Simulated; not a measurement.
# Dielectric response of LiF (001) films, part 4 of 5

Wanted: ε of rocksalt LiF (001) by finite fields on slabs, and the band edges against the vacuum where run.

Plane-wave DFT, PBEsol, built-in PAW (set soft_1); PAW set soft_1 (the session's first sound run).

So far, gap on the k-mesh (eV): step 2 (relaxation, 6 atoms, units 3) 6.94; step 13 (single point, 10 atoms, units 5, field -0.05 V/Å) 6.71; step 15 (field on, atoms free, 10 atoms, units 5, field 0.05 V/Å) 6.88; step 16 (field on, atoms free, 10 atoms, units 5, field -0.05 V/Å) 6.88; step 18 (relaxing the film, 16 atoms, units 8) 6.99.

## (20) Single point on the relaxed film, 16 atoms, units 8

The next thickness, treated alike, so that differences show the interior and the faces cancel.

input.yaml

```yaml
crystal:
  lattice:
    - [2.84964033, 0.0, 0.0]
    - [0.0, 2.84964033, 0.0]
    - [0.0, 0.0, 32.105]
  atoms:
    - { symbol: Li, position: [0.5, 0.5, 0.2840128378] }
    - { symbol: F, position: [0.0, 0.0, 0.2819732562] }
    - { symbol: Li, position: [0.0, 0.0, 0.3443782115] }
    - { symbol: F, position: [0.5, 0.5, 0.3447829884] }
    - { symbol: Li, position: [0.5, 0.5, 0.4068401796] }
    - { symbol: F, position: [0.0, 0.0, 0.4067719184] }
    - { symbol: Li, position: [0.0, 0.0, 0.4689212016] }
    - { symbol: F, position: [0.5, 0.5, 0.4689351022] }
    - { symbol: Li, position: [0.5, 0.5, 0.5310787968] }
    - { symbol: F, position: [0.0, 0.0, 0.5310648986] }
    - { symbol: Li, position: [0.0, 0.0, 0.593159819] }
    - { symbol: F, position: [0.5, 0.5, 0.5932280827] }
    - { symbol: Li, position: [0.5, 0.5, 0.6556217876] }
    - { symbol: F, position: [0.0, 0.0, 0.6552170128] }
    - { symbol: Li, position: [0.0, 0.0, 0.715987162] }
    - { symbol: F, position: [0.5, 0.5, 0.7180267449] }
kpoints:
  mp_grid: { grid: [10, 10, 1] }
hamiltonian:
  xc: pbesol
  pseudopotentials: { kind: paw, paw: { folder: soft_1 }, xc_functional: pbe }
scf:
  occupations: { method: fixed }
  convergence: { dr2_threshold: 1.0e-09 }
efield:
  axis: 3
  dipole_correction: true
  ramp_position: 0.97
  ramp_width: 0.06
output:
  eigenvalues: true
  dos: { projected: true, e_range: [-7, 7] }
  write_potential: true
  write_density: true
  volumetric_format: npy
checkpoint:
  write: end8.run
  compress: false
  write_wavefunctions: false
```

Started as:

```
$ dft run input.yaml --threads 4 --pin off --max-ram 8192MiB --backend cpu --events-out ev --progress --plain --runs-dir out
```

Numbers of over 12 decimals in the logs are rounded to 6 here.

Output:

```text
[...]
Crystal: 16 atoms, lattice volume = 260.707 Å³
Basis set: ecut = 420 eV, 5135 PW (Γ)
Bands: 56, of which v1, the nominal top of the filled ones, is band 40 counted from 1 (39 counted from 0)
Symmetry: 8 space group operations
k-points: 21 of 100
[...]
k-point 1: bands = [... 36 lower, -3.5137, -3.4827, -3.4511, -3.4308, 3.8192, 3.8316, 4.6930, 5.3336, ... 12 higher]
  k-point 2: bands = [... 36 lower, -3.5403, -3.5403, -3.4217, -3.4127, 4.3411, 4.3521, 5.2420, 5.8765, ... 12 higher]
  k-point 20: bands = [... 36 lower, -4.3291, -4.3291, -3.7454, -3.7454, 11.1403, 11.1403, 11.1794, 11.1794, ... 12 higher]
[key lines of the parts left out:]
SCF converged after 10 iterations
Free energy (F): -8052.117126 eV
Fermi energy:    -3.346748 eV
Dipole field:    D = -0.000000 V/Å  (p = -0.000000 e·Å, saw-weighted, corrected)
Work function:   Φ+ = 7.6833 eV   Φ− = 7.6834 eV
```

Run time: 9.6 s. Hardware: 4 threads of Arm Neoverse V2, shared host; peak memory 0.77 GiB.

Running mean over 2.015 Å of the planar mean; the ramp of the sawtooth is left out. Electron's electrostatic potential energy less the highest filled level against z:

| z (Å) | electron's electrostatic potential energy less the highest filled level (eV) |
| --- | --- |
| 5.0 | 7.68 |
| 7.5 | 7.11 |
| 10.0 | 0.301 |
| 12.5 | 0.445 |
| 15.0 | 0.495 |
| 17.5 | 0.456 |
| 20.0 | 0.384 |
| 22.5 | 0.451 |
| 25.0 | 7.55 |
| 27.5 | 7.68 |

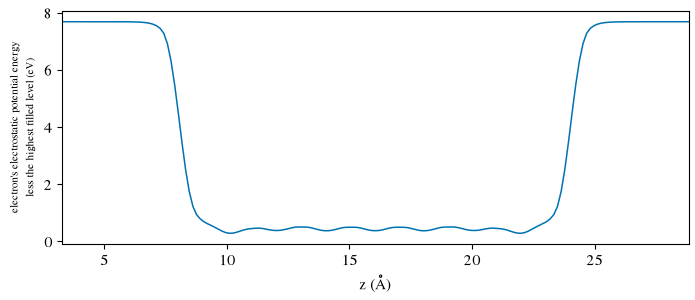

Electron's electrostatic potential energy less the highest filled level against z.

The gap is 6.99 eV, with the valence edge 7.68 eV and the conduction edge 0.70 eV under the upper vacuum level.

## (21) Atoms held, 16 atoms, units 8, field 0.05 V/Å

Changes to input.yaml since step 20:

```diff
@@ -29,3 +29,3 @@
   occupations: { method: fixed }
-  convergence: { dr2_threshold: 1.0e-09 }
+  convergence: { dr2_threshold: 1.0e-10 }
 efield:
@@ -35,5 +35,4 @@
   ramp_width: 0.06
+  amplitude: 0.05
 output:
-  eigenvalues: true
-  dos: { projected: true, e_range: [-7, 7] }
   write_potential: true
@@ -41,5 +40 @@
   volumetric_format: npy
-checkpoint:
-  write: end8.run
-  compress: false
-  write_wavefunctions: false
```

Output:

```text
[...]
Crystal: 16 atoms, lattice volume = 260.707 Å³
Basis set: ecut = 420 eV, 5135 PW (Γ)
Bands: 56, of which v1, the nominal top of the filled ones, is band 40 counted from 1 (39 counted from 0)
Symmetry: 8 space group operations
k-points: 21 of 100
[...]
k-point 0: bands = [... 36 lower, -3.5187, -3.4847, -3.3113, -3.3113, 3.3845, 3.9019, 4.3566, 5.2470, ... 12 higher]
  k-point 1: bands = [... 36 lower, -3.5125, -3.4947, -3.3889, -3.2990, 3.5632, 4.0804, 4.5406, 5.4317, ... 12 higher]
  k-point 2: bands = [... 36 lower, -3.5707, -3.5023, -3.4470, -3.2667, 4.0864, 4.6002, 5.0875, 5.9755, ... 12 higher]
  k-point 20: bands = [... 36 lower, -4.3004, -4.2934, -3.9125, -3.5783, 10.9284, 11.0532, 11.0532, 11.1996, ... 12 higher]
[key lines of the parts left out:]
SCF converged after 12 iterations
Free energy (F): -8052.117611 eV
Fermi energy:    -3.179387 eV
Dipole field:    D = 0.013454 V/Å  (p = 0.019384 e·Å, saw-weighted, corrected)
```

It took 9.7 s on 4 threads; peak memory 0.75 GiB.

The dipole is 0.0194 e·Å, and the gap on the mesh 6.564 eV.

## (22) Atoms held, 16 atoms, units 8, field -0.05 V/Å

Changes to input.yaml since step 21:

```diff
@@ -35,3 +35,3 @@
   ramp_width: 0.06
-  amplitude: 0.05
+  amplitude: -0.05
 output:
```

Output:

```text
[...]
Crystal: 16 atoms, lattice volume = 260.707 Å³
Basis set: ecut = 420 eV, 5135 PW (Γ)
Bands: 56, of which v1, the nominal top of the filled ones, is band 40 counted from 1 (39 counted from 0)
Symmetry: 8 space group operations
k-points: 21 of 100
[...]
k-point 0: bands = [... 36 lower, -3.5187, -3.4847, -3.3113, -3.3113, 3.3845, 3.9019, 4.3566, 5.2470, ... 12 higher]
  k-point 1: bands = [... 36 lower, -3.5125, -3.4947, -3.3889, -3.2990, 3.5632, 4.0804, 4.5406, 5.4317, ... 12 higher]
  k-point 2: bands = [... 36 lower, -3.5707, -3.5023, -3.4470, -3.2667, 4.0864, 4.6002, 5.0875, 5.9755, ... 12 higher]
  k-point 20: bands = [... 36 lower, -4.3004, -4.2934, -3.9125, -3.5783, 10.9284, 11.0532, 11.0532, 11.1996, ... 12 higher]
[key lines of the parts left out:]
SCF converged after 12 iterations
Free energy (F): -8052.117611 eV
Fermi energy:    -3.179390 eV
Dipole field:    D = -0.013454 V/Å  (p = -0.019384 e·Å, saw-weighted, corrected)
```

The job ended after 9.7 s (4 threads; peak memory 0.75 GiB).

The dipole is -0.0194 e·Å, and the gap on the mesh 6.564 eV.

## (23) Response with the atoms held, 16 atoms, units 8

This step: plane-wave DFT, PBEsol, built-in PAW (set soft_1); response to a field along the normal, atoms held; PAW set soft_1.

Local field over the applied field, running mean. From the potentials at -0.05 and 0.05 V/Å; running mean over 2.015 Å, taken twice. Local field over applied field against z:

| z (Å) | local field over applied field |
| --- | --- |
| 6 | 0.987 |
| 8 | 0.700 |
| 10 | 0.466 |
| 12 | 0.481 |
| 14 | 0.480 |
| 16 | 0.480 |
| 18 | 0.480 |
| 20 | 0.481 |
| 22 | 0.467 |
| 24 | 0.675 |
| 26 | 0.983 |

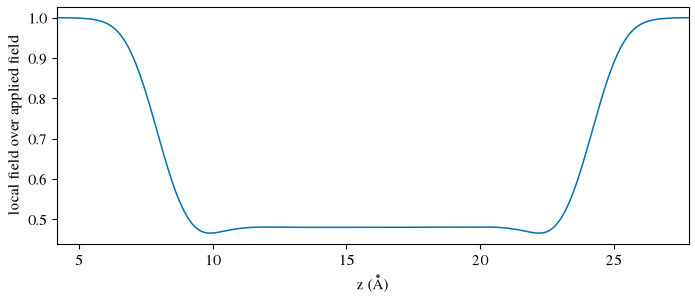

Local field over applied field against z.

The induced dipole is that of a conductor 8.64 Å thick.

## (24) Relaxing in the field, 16 atoms, units 8, field 0.05 V/Å

This step: plane-wave DFT, PBEsol, built-in PAW (set soft_1); PAW set soft_1.

The same pair of relaxations in the field for this thickness.

Changes to input.yaml since step 22:

```diff
@@ -35,3 +35,6 @@
   ramp_width: 0.06
-  amplitude: -0.05
+  amplitude: 0.05
+relax:
+  f_tol: 0.0006
+  max_steps: 70
 output:
```

Output:

```text
[...]
Crystal: 16 atoms, lattice volume = 260.707 Å³
Basis set: ecut = 420 eV, 5135 PW (Γ), exchange–correlation on 40×40×432 points (8 copies of the dense FFT grid, shifted against one another)
Bands: 56, of which v1, the nominal top of the filled ones, is band 40 counted from 1 (39 counted from 0)
Symmetry: 8 space group operations
k-points: 21 of 100
[...]
- { symbol: Li, position: [0, 0.0, 0.468975] }
    - { symbol: F, position: [0.5, 0.5, 0.468889] }
    - { symbol: Li, position: [0.5, 0.5, 0.531131] }
    - { symbol: F, position: [0, 0.0, 0.531014] }
    - { symbol: Li, position: [0, 0.0, 0.593209] }
    - { symbol: F, position: [0.5, 0.5, 0.593178] }
    - { symbol: Li, position: [0.5, 0.5, 0.655664] }
    - { symbol: F, position: [0, 0.0, 0.655173] }
    - { symbol: Li, position: [0, 0.0, 0.716053] }
    - { symbol: F, position: [0.5, 0.5, 0.717956] }
[key lines of the parts left out:]
SCF converged after 5 iterations
Free energy (F): -8052.117619 eV
Fermi energy:    -3.310723 eV
Dipole field:    D = 0.022998 V/Å  (p = 0.033135 e·Å, saw-weighted, corrected)
```

Elapsed: 21 s, on 4 threads; peak memory 0.69 GiB.

The relaxation took 4 steps and lowered the energy by 3.4e-4 eV; the largest force on the free atoms ends at 4.4e-4 eV/Å.

The dipole is 0.0331 e·Å, and the gap on the mesh 6.846 eV.

## (25) Field on, atoms free, 16 atoms, units 8, field -0.05 V/Å

The opposite sign, again from the field-free geometry; the difference of the two cancels what relaxes without a field.

Changes to input.yaml since step 24:

```diff
@@ -35,3 +35,3 @@
   ramp_width: 0.06
-  amplitude: 0.05
+  amplitude: -0.05
 relax:
```

Output:

```text
[...]
Crystal: 16 atoms, lattice volume = 260.707 Å³
Basis set: ecut = 420 eV, 5135 PW (Γ), exchange–correlation on 40×40×432 points (8 copies of the dense FFT grid, shifted against one another)
Bands: 56, of which v1, the nominal top of the filled ones, is band 40 counted from 1 (39 counted from 0)
Symmetry: 8 space group operations
k-points: 21 of 100
[...]
- { symbol: Li, position: [0, 0.0, 0.468869] }
    - { symbol: F, position: [0.5, 0.5, 0.468986] }
    - { symbol: Li, position: [0.5, 0.5, 0.531025] }
    - { symbol: F, position: [0, 0.0, 0.531111] }
    - { symbol: Li, position: [0, 0.0, 0.593101] }
    - { symbol: F, position: [0.5, 0.5, 0.593276] }
    - { symbol: Li, position: [0.5, 0.5, 0.655565] }
    - { symbol: F, position: [0, 0.0, 0.655261] }
    - { symbol: Li, position: [0, 0.0, 0.715935] }
    - { symbol: F, position: [0.5, 0.5, 0.718102] }
[key lines of the parts left out:]
SCF converged after 5 iterations
Free energy (F): -8052.117619 eV
Fermi energy:    -3.310724 eV
Dipole field:    D = -0.022998 V/Å  (p = -0.033135 e·Å, saw-weighted, corrected)
```

Run time: 21 s. Hardware: 4 threads; peak memory 0.69 GiB.

The relaxation took 4 steps and lowered the energy by 3.4e-4 eV; the largest force on the free atoms ends at 4.4e-4 eV/Å.

The dipole is -0.0331 e·Å, and the gap on the mesh 6.846 eV.

## (26) Response with the atoms relaxed, 16 atoms, units 8

This step: plane-wave DFT, PBEsol, built-in PAW (set soft_1); response to a field along the normal, atoms relaxed; PAW set soft_1.

Local field over the applied field, running mean. From the potentials at -0.05 and 0.05 V/Å; running mean over 2.015 Å, taken twice. The local field over applied field by z:

| z (Å) | local field over applied field |
| --- | --- |
| 5.0 | 0.999 |
| 7.5 | 0.680 |
| 10.0 | 0.0592 |
| 12.5 | 0.121 |
| 15.0 | 0.114 |
| 17.5 | 0.112 |
| 20.0 | 0.125 |
| 22.5 | 0.0744 |
| 25.0 | 0.786 |
| 27.5 | 1.000 |

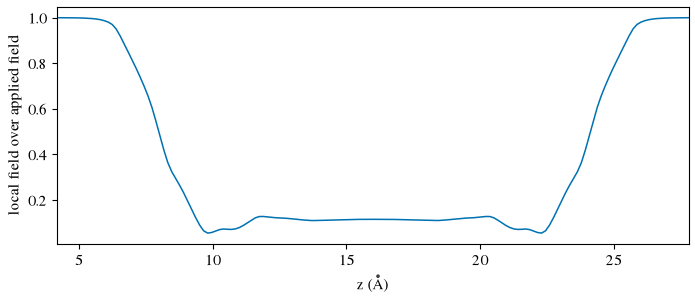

Local field over applied field, plotted against z.

The induced dipole is that of a conductor 14.77 Å thick.

## (27) Electronic ε from the series

This step: plane-wave DFT, PBEsol, built-in PAW (set soft_1); permittivity from the thickness series, atoms held; PAW set soft_1.

Each added layer adds t(1 − 1/ε) to the dipole term, so the slope against thickness gives ε without a choice of where the film ends.

This step gave:

```yaml
slope: 0.5194
intercept_of_the_fit: 1.367 Å
eps_of_the_interior: 2.081
```

The equivalent conductor thickness by distance between the outer atoms:

| distance between the outer atoms (Å) | equivalent conductor thickness (Å) |
| --- | --- |
| 4.02 | 3.46 |
| 8.02 | 5.53 |
| 14.00 | 8.64 |

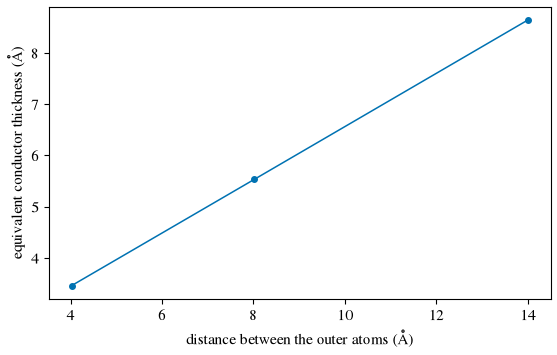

Equivalent conductor thickness, plotted against distance between the outer atoms.

By hand, from the thinnest and the thickest film: slope = (8.639 − 3.458) / (13.999 − 4.024) = 0.519, so ε = 1/(1 − 0.519) = 2.08.

## (28) Static ε from the series

This step: plane-wave DFT, PBEsol, built-in PAW (set soft_1); permittivity from the thickness series, atoms relaxed; PAW set soft_1.

The same fit for the relaxed films. The nearer its slope lies to 1, the more ε hangs on small errors.

Numbers from this step:

* slope: 0.8839
* intercept of the fit: 2.389 Å
* ε of the interior: 8.611

The equivalent conductor thickness by distance between the outer atoms:

| distance between the outer atoms (Å) | equivalent conductor thickness (Å) |
| --- | --- |
| 4.02 | 5.95 |
| 8.02 | 9.46 |
| 14.00 | 14.8 |

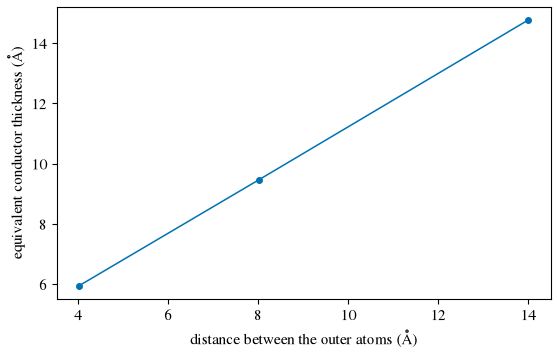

Equivalent conductor thickness against distance between the outer atoms.

By hand, from the thinnest and the thickest film: slope = (14.767 − 5.952) / (14.000 − 4.024) = 0.884, so ε = 1/(1 − 0.884) = 8.59. One nm of such a film has the capacitance of 3.9/8.59 = 0.45 nm of SiO₂ (its equivalent oxide thickness).

(Part 4 of 5 ends here.)

[Logs are printed without paths, hosts, clocks, repeated set-up lines and the standing remarks that a program may print on its own settings, such as how far it seeks lower states.]

[Hosts, paths, dates, database ids (printed as entryN), source tags and the programs' standing remarks are cut or masked in the printed files.]

[Maps of the electrostatic potential energy from the program leave out the sawtooth potential of an applied field or a dipole correction, so their vacuum need not be flat; planar profiles and work functions include it.]
